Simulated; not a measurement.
Consider GeH (chair monolayer).

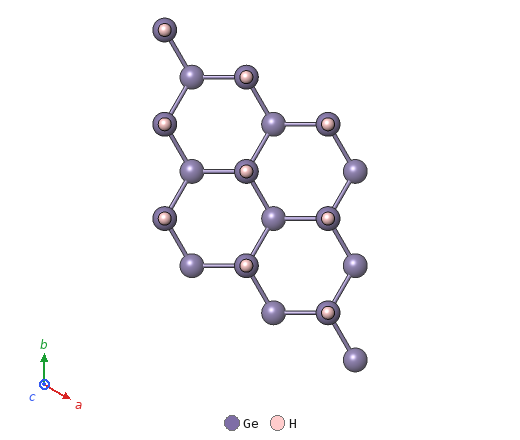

The structure (germanium purple, hydrogen pink). 3×3×1 cells are drawn.

The cell holds 4 atoms: 2 Ge and 2 H. Cell: a = 4.043 Å, b = 4.043 Å, c = 30.900 Å, α = 90.0°, β = 90.0°, γ = 120.0°. Vacuum lies along c.

```
Ge H
1.0
     4.04317    0.00000    0.00000
    -2.02158    3.50148    0.00000
     0.00000    0.00000   30.90000
Ge H
2 2
Direct
  0.33333 0.66667 0.51200
  0.66667 0.33333 0.48800
  0.33333 0.66667 0.56214
  0.66667 0.33333 0.43786
```

The structure was relaxed with PBE-D3(BJ). The runs that relaxed it are not among those shown.

Gaps computed with an electronic-structure code without a self-energy: PBE 1.10 eV and HSE06 1.98 eV.

What gap should G0W0 on PBE give (3×3×1 mesh, 351 empty bands, screening to 50 eV, PAW set soft_1 files)?

About 1.77 eV: on its mesh the run moves the gap from 1.08 eV by +0.69 eV. Among the scalar-relativistic levels given, HSE06 is nearest (+0.21 eV). Bands and cutoff are finite, so the gap is not at the basis limit. The miss can reach some tenths of an eV and take either sign; the mesh is an error of its own. The mesh in the plane is coarse for a sheet; gap and any exciton binding can still move on denser ones. The many-body steps are scalar-relativistic: spin-orbit coupling is not in them.

Run times and hardware (GeH, 4 atoms, cutoff 420 eV), all on 4 threads of AMD EPYC 9R45 (Zen 5), shared host:

| run | level | k-mesh | empty bands | screening cutoff | frequencies | wall time |
| --- | --- | --- | --- | --- | --- | --- |
| SCF and bands | PBE | 6×6×1 | – | – | – | 1.2 s |
| G0W0 | PBE | 3×3×1 | 351 | 50 eV | contour deformation | 6.4 s |
| SCF and bands | HSE06 | 3×3×1 | – | – | – | 9.5 s |

[Paths, hosts, dates, memory and timing lines, banners, echoed tables and standing remarks are left out of the program output.]

[Logs are printed without paths, hosts, clocks, repeated set-up lines and the standing remarks that a program may print on its own settings, such as how far it seeks lower states.]

[Runs of the session that timed out or met a known fault of the program may be left out.]

[Cells called generated may have been cut or substituted from an entry of the Crystallography Open Database or the Materials Project.]

[Hosts, paths, dates, database ids (printed as entryN), source tags and the programs' standing remarks are cut or masked in the printed files.]
